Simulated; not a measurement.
# Ge, the end x = 1 of the diamond Si-Ge line (64 atoms): from LDA to hybrid functionals, part 2 of 3

Aim: see how levels and forces of Ge, the end x = 1 of the diamond Si-Ge line (64 atoms) change from semilocal to hybrid functionals, and at what cost.

Kohn-Sham DFT, PBE, PAW (set soft_2), plane waves.

The cell: 64 Ge. The host structure and its lattice constant were typed by rule, without a check against the phase diagram. The Brillouin zone is sampled at Γ only, in a cell whose shortest periodic width is 12 Å.

So far. Step 2 (Plane-wave single point): The r.m.s. force component of 0.23 eV/Å and the pressure of 2.3 GPa set the scale for the differences below.

## Step 3: Functional HSE06

HSE06 mixes in a quarter of exact exchange at short range, which counters self-interaction, at a higher cost.

This step: Kohn-Sham DFT, HSE06, PAW (set soft_2), plane waves.

Input file input.yaml:

```yaml
crystal:
  lattice:
    - [11.52, 0.0, 0.0]
    - [0.0, 11.52, 0.0]
    - [0.0, 0.0, 11.52]
  atoms:
    [... the 64 atom lines of step 2 ...]
kpoints:
  mp_grid: { grid: [1, 1, 1] }
hamiltonian:
  xc: hse06
scf:
  occupations: { method: fermi_dirac, width: 0.05 }
output:
  forces: true
  stress: true
  populations: true
  dos:
    method: { smearing: { sigma: 0.08 } }
    de: 0.1
    projected: { site_lists: { Ge: [Ge] } }
  eigenvalues: true
```

Run with:

```bash
dft run input.yaml --threads 4 --pin off --max-ram 8192MiB --backend cpu --events-out ev --progress --plain --runs-dir out
```

The program printed:

```text
Warning: output.stress: scf.convergence.dr2_threshold = 1e-7 eV (the SCF's general default) is looser than the 1.6e-9 eV advised for a printed stress (1e-10 eV for each atom of the cell: 64, of which 16 are counted). What an SCF threshold leaves in a stress goes as its square root, and in the free energy as the threshold itself, and one threshold admits the most on a small cell: [...]
Warning: output.stress: scf.exx.energy_threshold = 1e-6 eV is looser than the 1.6e-7 eV advised for a stress under a hybrid functional (1e-8 eV for each atom of the cell: 64, of which 16 are counted). Every SCF of the exchange loop can meet its threshold on dr2 while the loop round them stops early: [...]
exact exchange: scf.exx.singularity resolves to wigner_seitz, which cuts the screened interaction at the faces of the exchange supercell's Wigner-Seitz cell, so that each pair interacts once, at the shortest of its separations (the periodic images that this leaves out come, [...]
[...]
Crystal: 64 atoms, lattice volume = 1528.824 Å³
Basis set: ecut = 420 eV, 29855 PW (Γ), exchange–correlation on 160×160×160 points (8 copies of the dense FFT grid, shifted against one another)
Bands: 538, of which v1, the nominal top of the filled ones, is band 448 counted from 1 (447 counted from 0)
Symmetry: 1 space group operations
[...]
k-points: 1
[...]
SCF iter   1: F=—  HF=-274870.453197 eV  |F-HF|=—  |Δ(HF+E_count)|=         —  Δρ=2.06e-3  dr2=3.78e-2  ethr=1.77e-3  ⟨swp⟩=20.0  Hψ=2804  notcnv=4  reapply=1
[...]
SCF iter  14: F=—  HF=-274870.473024 eV  |F-HF|=—  |Δ(HF+E_count)|=  6.40e-10  Δρ=1.62e-7  dr2=2.00e-9  ethr=2.03e-12 (applied; sched 1.00e-12)  ⟨swp⟩=3.0  Hψ=997  notcnv=0
SCF iter  15: F=-274870.473024 eV  HF=-274870.473024 eV  |F-HF|=1.75e-10  |Δ(HF+E_count)|=  2.33e-10  Δρ=9.33e-8  dr2=2.43e-10  ethr=3.70e-12 (applied; sched 1.00e-12)  ⟨swp⟩=2.0  Hψ=991  notcnv=0
SCF 1 converged in 15 iterations: F = -274870.473024 eV  dr2 = 2.43e-10
[...]
the semilocal start has a gap of 0.004 eV: under exact exchange another state, often on complex orbitals, can lie lower than the one that it leads to. A single point with scf.lower_state_search: full and scf.eigensolver.gamma_real: false can look for it
[...]
Exchange kernel: α = 0.2500, screened, ω = 0.2079 Å⁻¹, Wigner–Seitz truncation, v(0) = 965.5691 eV·Å³, q-mesh 1×1×1, nearest image of the exchange supercell L = 11.52 Å, pair-density grid 54×54×54, without the augmentation charges, whose exchange is taken in its separable form (sized by the pseudopotential files, [...]
Frozen-core exchange: fock
iter 1 solved again at ethr=5.47e-5 eV; its pass at ethr=1.00e-1 eV (dr2=4.90e-1 eV) is discarded
SCF iter   1: F=—  HF=-274925.421330 eV  |F-HF|=—  |Δ(HF+E_count)|=         —  Δρ=1.32e-2  dr2=9.27e-1  ethr=5.47e-5  ⟨swp⟩=5.0  Hψ=3168  notcnv=0
eigensolver tolerance schedule calibrated: the retry pair's looser diagonalisation under-reported the residual by θ = 0.37 (0.11/decade); ethr = c·dr2/N_el runs at the constant in force after the calibration composes with the one it found (an armed cap, an earlier calibration), c = 7.7e-2
[...]
SCF iter   2: F=—  HF=-274925.492123 eV  |F-HF|=—  |Δ(HF+E_count)|=   7.08e-2  Δρ=6.74e-3  dr2=2.49e-1  ethr=5.47e-5  ⟨swp⟩=4.0  Hψ=1602  notcnv=0
[...]
SCF iter   6: F=—  HF=-274925.608097 eV  |F-HF|=—  |Δ(HF+E_count)|=   3.69e-3  Δρ=1.43e-4  dr2=3.51e-3  ethr=1.71e-6  ⟨swp⟩=3.0  Hψ=1009  notcnv=0
SCF iter   7: F=-274925.607203 eV  HF=-274925.607382 eV  |F-HF|=1.78e-4  |Δ(HF+E_count)|=   7.16e-4  Δρ=5.01e-5  dr2=2.01e-4  ethr=2.98e-7  ⟨swp⟩=4.0  Hψ=1032  notcnv=0
SCF 2 stopped early in 7 iterations: F = -274925.607203 eV  dr2 = 2.01e-4
  Residual-converged pass: ⟨swp⟩=5.0  Hψ=1887  notcnv=0  max |occ|·‖R‖ = 5.8e-6 eV (tolerance 6.7e-6 eV)  dr2=1.67e-4  dr2_onsite=4.72e-6  max |Δocc| = 8.4e-8
[...]
hybrid outer 1: dexx = +1.086e0 eV, tail = 6.27e-3 eV
[...]
Frozen-core exchange: fock
SCF iter   1: F=—  HF=-274925.646769 eV  |F-HF|=—  |Δ(HF+E_count)|=         —  Δρ=1.20e-4  dr2=1.22e-4  ethr=3.50e-6  ⟨swp⟩=4.0  Hψ=1166  notcnv=0
[...]
SCF iter   8: F=—  HF=-274925.646876 eV  |F-HF|=—  |Δ(HF+E_count)|=   2.24e-8  Δρ=5.12e-7  dr2=8.82e-9  ethr=8.98e-12  ⟨swp⟩=6.0  Hψ=1189  notcnv=0  defer=30
SCF iter   9: F=-274925.646876 eV  HF=-274925.646876 eV  |F-HF|=1.46e-9  |Δ(HF+E_count)|=   1.40e-9  Δρ=1.51e-7  dr2=8.18e-10  ethr=4.48e-12 (applied; sched 1.00e-12)  ⟨swp⟩=2.0  Hψ=991  notcnv=0
SCF 3 converged in 9 iterations: F = -274925.646876 eV  dr2 = 8.18e-10
[...]
hybrid outer 2: dexx = +7.366e-5 eV, tail = 6.26e-7 eV, Δε = 7.22e-3 eV (about 1.43e-4 eV left of the loop's levels), ΔF = 8.25e-3 eV/Å (tail 1.18e-3)
[...]
Frozen-core exchange: fock
SCF iter   1: F=—  HF=-274925.646878 eV  |F-HF|=—  |Δ(HF+E_count)|=         —  Δρ=1.25e-6  dr2=1.69e-8  ethr=3.49e-10  ⟨swp⟩=12.0  Hψ=1481  notcnv=0
[...]
SCF iter   4: F=-274925.646878 eV  HF=-274925.646878 eV  |F-HF|=1.28e-9  |Δ(HF+E_count)|=   1.34e-9  Δρ=2.38e-7  dr2=1.39e-9  ethr=2.46e-12 (applied; sched 1.00e-12)  ⟨swp⟩=3.0  Hψ=996  notcnv=0
SCF 4 converged in 4 iterations: F = -274925.646878 eV  dr2 = 1.39e-9
[...]
hybrid SCF converged: 3 outer / 20 inner (+15 warm-up), last move |dexx| = 3.83e-8 eV, tail = 3.49e-9 eV
Stability not checked: this state was not tested for a lower state beside it, because the functional holds exact exchange (a hybrid, or Hartree-Fock), whose exchange loop this test does not read (fock_operator; see scf.lower_state_search)
Free energy (F): -274925.646878 eV
Frozen-core exchange: fock
[...]
Internal energy: -274925.611838 eV  (E = F + TS)
E sigma→0 (E₀):  -274925.629358 eV
Entropy (-TS):   -0.035040 eV (-0.547 meV/atom)
Fermi energy:    7.804811 eV
[...]
Σ components = -274925.646878   (vs F -274925.646878, Δ=0.00e0)
--- Forces (eV/Å), atoms counted from 1 ---
  atom   1  Ge     0.20386240    -0.11402081     0.64271544
  atom   2  Ge    -0.29511439     0.13884569     0.00553010
  atom   3  Ge    -0.07500968     0.30302204     0.01393620
  atom   4  Ge     0.03004923    -0.18597259    -0.71551185
[...]
atom  64  Ge    -0.18323974    -0.37550588    -0.10163150
  max |Σ_I F_I| component: 4.29e-5 eV/Å
--- Stress (GPa, compression-positive) ---
       -2.507937      -0.121659       0.022871
       -0.121659      -2.510388       0.032326
        0.022871       0.032326      -2.493624
  P = ⅓ Tr σ = -2.5040 GPa (-25.040 kbar)
--- Band table (eV) ---
[...]
--- Löwdin populations: 64 sites ---
  site symbol       q [e]
     0     Ge     13.9719
     1     Ge     13.9798
     2     Ge     13.9907
[...]
63     Ge     13.9833
  spilling = 0.001467 (of n_electrons = 896.000000)
```

Wall time 6.9 min (4 threads of Intel Xeon 6975P-C (Granite Rapids), shared host); peak memory 6.1 GiB.

The program notes that the gap was narrow in the semilocal warm-up, the exchange threshold is loose for the stress and the SCF threshold is loose for the stress.

Forces differ from the reference by 60 meV/Å r.m.s., 26 % of their size; the pressure by -4.8 GPa. It took 6.9 min and 35 cycles; the reference's time can't be set against it, since the two runs asked for unlike analyses.

The run gave:

- free energy: -274925.6469 eV
- free energy per atom: -4295.7132 eV/atom
- SCF cycles: 35
- pressure: -2.504 GPa
- r.m.s. force component: 0.2753 eV/Å
- longest force: 0.9811 eV/Å
- Fermi energy: 7.805 eV
- spacing of highest filled and lowest empty level: 0.3598 eV
- levels partly filled by over 2 per cent: 1
- spilling of the projection: 0.001467

Length of the force by element:

| element | coordination | atoms | mean length of the force (eV/Å) | spread | least | most |
| --- | --- | --- | --- | --- | --- | --- |
| Ge | all | 64 | 0.433 | 0.198 | 0.0903 | 0.981 |

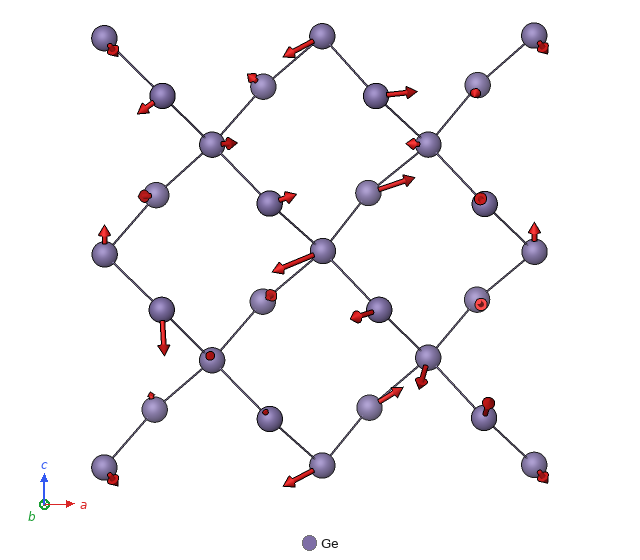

Forces as arrows; the longest in the cell is 0.981 eV/Å. Drawn is a slice 5 Å thick, seen along the normal of the ac plane.

The mean of these charges, 0.021 e, is only the charge that the projection spills.

Löwdin charges by element (they lack the spilled electrons, 0.021 e an atom on average):

| element | coordination | atoms | mean charge (e) | spread | least | most |
| --- | --- | --- | --- | --- | --- | --- |
| Ge | all | 64 | 0.0205 | 0.0043 | 0.0093 | 0.0281 |

States in the cell by windows of 1 eV, zero at the Fermi level; the larger projections on atomic orbitals stand beside the total:

| from (eV) | to (eV) | total | Ge p | Ge s |
| --- | --- | --- | --- | --- |
| -14 | -13 | 2.0 | 0.0 | 2.0 |
| -13 | -12 | 12.2 | 2.9 | 9.2 |
| -12 | -11 | 31.8 | 8.1 | 23.6 |
| -11 | -10 | 0.0 | 0.0 | 0.0 |
| -10 | -9 | 36.0 | 12.3 | 23.6 |
| -9 | -8 | 8.0 | 5.0 | 2.9 |
| -8 | -7 | 22.6 | 10.4 | 12.1 |
| -7 | -6 | 1.4 | 0.6 | 0.7 |
| -6 | -5 | 12.0 | 5.1 | 6.8 |
| -5 | -4 | 44.7 | 43.3 | 1.1 |
| -4 | -3 | 15.3 | 15.1 | 0.1 |
| -3 | -2 | 24.0 | 23.9 | 0.0 |
| -2 | -1 | 40.0 | 39.8 | 0.0 |
| -1 | 0 | 6.0 | 5.9 | 0.0 |
| 0 | 1 | 10.1 | 3.0 | 6.8 |
| 1 | 2 | 23.9 | 15.8 | 6.2 |
| 2 | 3 | 27.0 | 18.4 | 7.0 |
| 3 | 4 | 15.0 | 8.9 | 3.7 |
| 4 | 5 | 40.1 | 28.2 | 7.1 |

The curve was stored every 0.100 eV, coarse against its broadening of 0.08 eV, so these counts are rough.

The stored curve holds about 256 of the 896 electrons; the rest, give or take the few that broadening carries across the Fermi level, lie in deeper levels below its range.

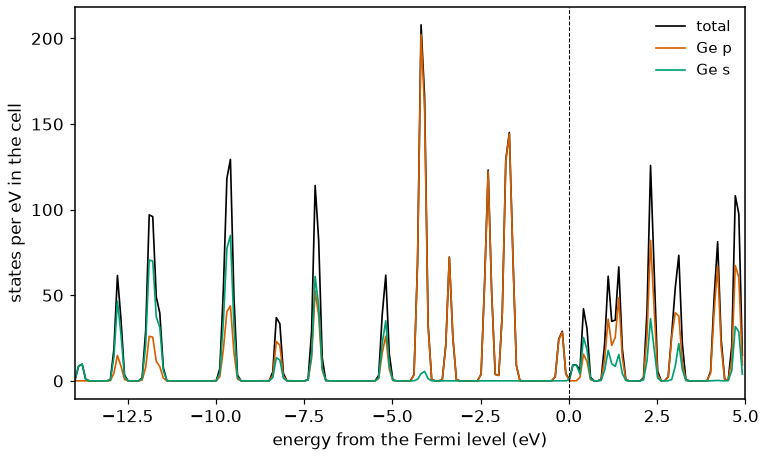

Total and projected density of states, with the broadening of the input.

The levels nearest the highest filled one (over half full), pooled over k-points and spins:

| level less the highest filled one (eV) | occupation |
| --- | --- |
| -1.42 | 2 |
| -1.41 | 2 |
| -1.39 | 2 |
| -0.0631 | 1.99 |
| -0.0317 | 1.98 |
| 0 | 1.96 |
| 0.360 | 0.071 |
| 0.630 | 0 |
| 0.638 | 0 |
| 0.654 | 0 |
| 0.663 | 0 |
| 1.27 | 0 |

## Step 4: Functional r2SCAN (500 eV)

The meta-GGA r2SCAN uses the kinetic energy density as well as the density and its gradient. Besides, the cutoff goes from 420 to 500 eV.

This step: Kohn-Sham DFT, r2SCAN, PAW (set soft_2), plane waves.

input.yaml: that of step 3 with these lines changed.

```diff
@@ -10,3 +10,3 @@
 hamiltonian:
-  xc: hse06
+  xc: r2scan
 scf:
```

The program printed:

```text
[...]
Crystal: 64 atoms, lattice volume = 1528.824 Å³
Basis set: ecut = 500 eV, 38911 PW (Γ), exchange–correlation on 360×360×360 points (64 copies of the dense FFT grid, shifted against one another)
Bands: 538, of which v1, the nominal top of the filled ones, is band 448 counted from 1 (447 counted from 0)
Symmetry: 1 space group operations
[...]
k-points: 1
[...]
SCF iter   1: F=—  HF=-275376.395131 eV  |F-HF|=—  |Δ(HF+E_count)|=         —  Δρ=6.09e-3  dr2=2.52e-1  dr2_τ=1.30e-1  ethr=1.77e-3  ⟨swp⟩=5.0  Hψ=1659  notcnv=0  defer=55
[...]
SCF iter   7: F=—  HF=-275376.617677 eV  |F-HF|=—  |Δ(HF+E_count)|=   9.50e-8  Δρ=2.09e-6  dr2=3.28e-7  dr2_τ=1.65e-9  ethr=1.57e-10  ⟨swp⟩=3.0  Hψ=1058  notcnv=0  defer=61
SCF iter   8: F=-275376.617677 eV  HF=-275376.617677 eV  |F-HF|=5.37e-8  |Δ(HF+E_count)|=   5.20e-8  Δρ=7.61e-7  dr2=6.02e-8  dr2_τ=1.41e-10  ethr=1.12e-11  ⟨swp⟩=12.0  Hψ=2046  notcnv=0
SCF 1 converged in 8 iterations: F = -275376.617677 eV  dr2 = 6.02e-8
[...]
SCF converged after 8 iterations
Free energy (F): -275376.617677 eV
[...]
Internal energy: -275376.381570 eV  (E = F + TS)
E sigma→0 (E₀):  -275376.499624 eV
Entropy (-TS):   -0.236107 eV (-3.689 meV/atom)
Fermi energy:    7.770935 eV
[...]
Σ components = -275376.617677   (vs F -275376.617677, Δ=0.00e0)
--- Forces (eV/Å), atoms counted from 1 ---
  atom   1  Ge     0.19704340    -0.09618241     0.53961228
  atom   2  Ge    -0.27286947     0.13425397     0.06376455
  atom   3  Ge    -0.04963630     0.25854970    -0.04185291
  atom   4  Ge    -0.00085675    -0.17768515    -0.59853064
[...]
atom  64  Ge    -0.18935768    -0.33183332    -0.04369046
  max |Σ_I F_I| component: 4.76e-6 eV/Å
--- Stress (GPa, compression-positive) ---
       -1.166577      -0.139590       0.026950
       -0.139590      -1.160207       0.037538
        0.026950       0.037538      -1.146831
  P = ⅓ Tr σ = -1.1579 GPa (-11.579 kbar)
--- Band table (eV) ---
[...]
--- Löwdin populations: 64 sites ---
  site symbol       q [e]
     0     Ge     13.9733
     1     Ge     13.9810
     2     Ge     13.9872
[...]
63     Ge     13.9829
  spilling = 0.001465 (of n_electrons = 896.000000)
```

Run time: 49 s. Hardware: 4 threads; peak memory 4.8 GiB; 3 min of CPU time.

Forces differ from the reference by 21 meV/Å r.m.s., 9.3 % of their size; the pressure by -3.4 GPa. It took 49 s and 8 cycles; the reference's time can't be set against it, since the two runs asked for unlike analyses.

## Step 5: Functional LDA

LDA has no gradient correction and tends to overbind.

This step: Kohn-Sham DFT, LDA, PAW (set soft_2), plane waves.

input.yaml: that of step 4 with these lines changed.

```diff
@@ -10,3 +10,3 @@
 hamiltonian:
-  xc: r2scan
+  xc: lda
 scf:
```

The program printed:

```text
[...]
Crystal: 64 atoms, lattice volume = 1528.824 Å³
Basis set: ecut = 420 eV, 29855 PW (Γ)
Bands: 538, of which v1, the nominal top of the filled ones, is band 448 counted from 1 (447 counted from 0)
Symmetry: 1 space group operations
[...]
k-points: 1
[...]
SCF iter   1: F=—  HF=-269796.297284 eV  |F-HF|=—  |Δ(HF+E_count)|=         —  Δρ=6.81e-3  dr2=2.90e-1  ethr=1.77e-3  ⟨swp⟩=5.0  Hψ=1659  notcnv=0  defer=56
[...]
SCF iter   8: F=—  HF=-269796.190462 eV  |F-HF|=—  |Δ(HF+E_count)|=   3.36e-8  Δρ=1.71e-6  dr2=1.26e-7  ethr=1.12e-11  ⟨swp⟩=11.0  Hψ=2094  notcnv=0
SCF iter   9: F=-269796.190462 eV  HF=-269796.190462 eV  |F-HF|=1.53e-8  |Δ(HF+E_count)|=   1.80e-8  Δρ=5.77e-7  dr2=1.77e-8  ethr=1.12e-11  ⟨swp⟩=3.0  Hψ=1444  notcnv=0
SCF 1 converged in 9 iterations: F = -269796.190462 eV  dr2 = 1.77e-8
[...]
SCF converged after 9 iterations
Free energy (F): -269796.190462 eV
[...]
Internal energy: -269795.847636 eV  (E = F + TS)
E sigma→0 (E₀):  -269796.019049 eV
Entropy (-TS):   -0.342826 eV (-5.357 meV/atom)
Fermi energy:    7.466500 eV
[...]
Σ components = -269796.190462   (vs F -269796.190462, Δ=0.00e0)
--- Forces (eV/Å), atoms counted from 1 ---
  atom   1  Ge     0.15499357    -0.10024844     0.46352639
  atom   2  Ge    -0.20689291     0.11346380     0.04463417
  atom   3  Ge    -0.04937809     0.19960404     0.01922565
  atom   4  Ge    -0.01720385    -0.16138301    -0.51838483
[...]
atom  64  Ge    -0.15720283    -0.25537486    -0.05930600
  max |Σ_I F_I| component: 4.68e-5 eV/Å
--- Stress (GPa, compression-positive) ---
       -1.871747      -0.221342       0.032564
       -0.221342      -1.862853       0.063489
        0.032564       0.063489      -1.877511
  P = ⅓ Tr σ = -1.8707 GPa (-18.707 kbar)
--- Band table (eV) ---
[...]
--- Löwdin populations: 64 sites ---
  site symbol       q [e]
     0     Ge     13.9775
     1     Ge     13.9843
     2     Ge     13.9848
[...]
63     Ge     13.9861
  spilling = 0.001284 (of n_electrons = 896.000000)
```

Run time: 16 s. Hardware: 4 threads; peak memory 2.2 GiB; 56 s of CPU time.

Forces differ from the reference by 31 meV/Å r.m.s., 13 % of their size; the pressure by -4.1 GPa.

## Step 6: Functional PBEsol

PBEsol restores the gradient expansion of exchange for slowly varying densities and usually gives shorter bonds in solids than PBE.

This step: Kohn-Sham DFT, PBEsol, PAW (set soft_2), plane waves.

input.yaml: that of step 5 with these lines changed.

```diff
@@ -10,3 +10,3 @@
 hamiltonian:
-  xc: lda
+  xc: pbesol
 scf:
```

The program printed:

```text
[...]
Crystal: 64 atoms, lattice volume = 1528.824 Å³
Basis set: ecut = 420 eV, 29855 PW (Γ), exchange–correlation on 160×160×160 points (8 copies of the dense FFT grid, shifted against one another)
Bands: 538, of which v1, the nominal top of the filled ones, is band 448 counted from 1 (447 counted from 0)
Symmetry: 1 space group operations
[...]
k-points: 1
[...]
SCF iter   1: F=—  HF=-272214.647230 eV  |F-HF|=—  |Δ(HF+E_count)|=         —  Δρ=3.55e-3  dr2=1.06e-1  ethr=1.77e-3  ⟨swp⟩=5.0  Hψ=1659  notcnv=0  defer=56
[...]
SCF iter   8: F=—  HF=-272214.606132 eV  |F-HF|=—  |Δ(HF+E_count)|=   6.69e-9  Δρ=2.81e-6  dr2=4.73e-7  ethr=2.16e-10  ⟨swp⟩=2.0  Hψ=576  notcnv=0  defer=61
SCF iter   9: F=-272214.606132 eV  HF=-272214.606132 eV  |F-HF|=2.57e-8  |Δ(HF+E_count)|=   8.83e-8  Δρ=9.44e-7  dr2=3.80e-8  ethr=1.12e-11  ⟨swp⟩=9.0  Hψ=2117  notcnv=0
SCF 1 converged in 9 iterations: F = -272214.606132 eV  dr2 = 3.80e-8
[...]
SCF converged after 9 iterations
Free energy (F): -272214.606132 eV
[...]
Internal energy: -272214.212529 eV  (E = F + TS)
E sigma→0 (E₀):  -272214.409331 eV
Entropy (-TS):   -0.393603 eV (-6.150 meV/atom)
Fermi energy:    7.705216 eV
[...]
Σ components = -272214.606132   (vs F -272214.606132, Δ=0.00e0)
--- Forces (eV/Å), atoms counted from 1 ---
  atom   1  Ge     0.16630681    -0.10472224     0.47599569
  atom   2  Ge    -0.22004433     0.10868943     0.05962832
  atom   3  Ge    -0.04483909     0.21639537    -0.00702651
  atom   4  Ge    -0.02471366    -0.16840049    -0.53066562
[...]
atom  64  Ge    -0.16682209    -0.26881878    -0.03812845
  max |Σ_I F_I| component: 1.04e-5 eV/Å
--- Stress (GPa, compression-positive) ---
       -0.238154      -0.232093       0.033656
       -0.232093      -0.227476       0.067394
        0.033656       0.067394      -0.247115
  P = ⅓ Tr σ = -0.2376 GPa (-2.376 kbar)
--- Band table (eV) ---
[...]
--- Löwdin populations: 64 sites ---
  site symbol       q [e]
     0     Ge     13.9771
     1     Ge     13.9847
     2     Ge     13.9855
[...]
63     Ge     13.9863
  spilling = 0.001280 (of n_electrons = 896.000000)
```

The job ended after 18 s (4 threads; peak memory 2.3 GiB).

Forces differ from the reference by 16 meV/Å r.m.s., 6.8 % of their size; the pressure by -2.5 GPa.

## Step 7: A changed input

A doubtful change is made on purpose, to see how the program answers.

This step: Kohn-Sham DFT, PBE, PAW (set soft_2), localised support functions (medium).

input.yaml, the sections that differ from step 6:

```yaml
hamiltonian:
  xc: pbe
scf:
  occupations: { method: fermi_dirac, width: 0.05 }
  eigensolver: { kind: { support_functions: { accuracy: medium, radius: 1.5 } } }
  max_iter: 50
output:
  forces: true
# crystal, kpoints: as in step 6
```

The program printed:

```text
Warning: scf.eigensolver.kind.support_functions: disabling space-group detection — the functions' gradient is summed over unrotated k-points, so no spatial operation reduces the k-mesh or symmetrises the density; time reversal is kept, so that k and −k are solved as one point where they differ and the mesh holds both, and exact exchange and, on two spinor components, a DFT+U term hold to it where the run has them: [...]
settings of this run that can trade accuracy for cost: scf.eigensolver.kind.support_functions [...]
Engine: dft, x86_64-unknown-linux-gnu
Pseudopotentials: kind: paw
Pseudopotential: Ge, paw, valence charge 14, recommended cutoff 420 eV (normal), Ge.paw
[... 5 lines on functional and potentials left out ...]
Error: SCF: the radius of support functions is under 4.09 Å, the least for these sites at the functions' level (scf.eigensolver.kind.support_functions.accuracy). Use scf.eigensolver.kind: auto, or type scf.eigensolver.kind.support_functions.radius at least as long, [...]
```

The job ended after 0.58 s (4 threads; peak memory 0.25 GiB).

The program refuses radii under 4.09 Å for these atoms at this level.

(Continued in part 3 of 3.)

[Logs are printed without paths, hosts, clocks, repeated set-up lines and the standing remarks that a program may print on its own settings, such as how far it seeks lower states.]

[Hosts, paths, dates, database ids (printed as entryN), source tags and the programs' standing remarks are cut or masked in the printed files.]
